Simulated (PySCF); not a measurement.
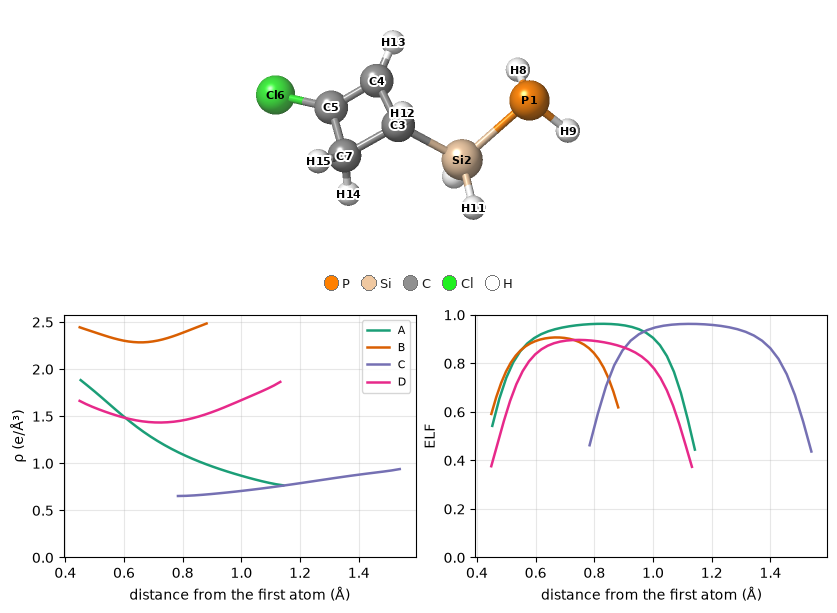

The picture shows: C₄H₈ClPSi (SMILES P[SiH2][C@H]1C=C(Cl)C1). Total electron density and electron localisation function along straight lines between neighbouring atoms. The curves leave out the atomic cores. The structure is drawn too.

Geometry: GFN2-xTB.

Computed with PBE0/pcSseg-1, SCF density, gas phase, non-relativistic (PySCF).

```xyz
15

P     2.6050    0.7178    1.3993
Si    1.3657   -0.4519   -0.0537
C    -0.4151   -0.4204    0.6202
C    -1.1311    0.8988    0.4851
C    -2.0437    0.3983   -0.3436
Cl   -3.3791    1.0448   -1.1929
C    -1.5032   -0.9995   -0.3244
H     2.2261    1.9606    0.9223
H     3.7501    0.7020    0.6241
H     1.3706    0.0733   -1.4241
H     1.8550   -1.8354   -0.0660
H    -0.4594   -0.8323    1.6299
H    -0.9431    1.8672    0.9074
H    -1.1441   -1.3760   -1.2797
H    -2.1579   -1.7393    0.1315
```

**Which curve belongs to which contact (C–C, C–Cl, C–Si and Si–P)? The first atom named is at distance zero.**

Curve A: C–Si (1.90 Å): ρ is about 0.91 e/Å³ halfway; the ELF peaks at about 0.95 between the atoms, as expected for localised, covalent bonding. Curve B: C–C (1.33 Å): ρ is about 2.3 e/Å³ halfway; the ELF peaks at about 0.90 between the atoms; a multiple bond. Curve C: Si–P (2.24 Å): the density is about 0.75 e/Å³ at the midpoint; the ELF peaks at about 0.95 between the atoms, as expected for localised, covalent bonding. Curve D: C–Cl (1.71 Å): ρ at the midpoint is about 1.5 e/Å³; the ELF peaks at about 0.90 between the atoms (a shared electron pair).

Time and hardware: the PBE0/pcSseg-1 NMR shielding run behind this (15 atoms in its input) needed 37 s of wall time on one thread of Arm Neoverse V1, with a peak memory of 0.81 GiB. The host was shared with other jobs.
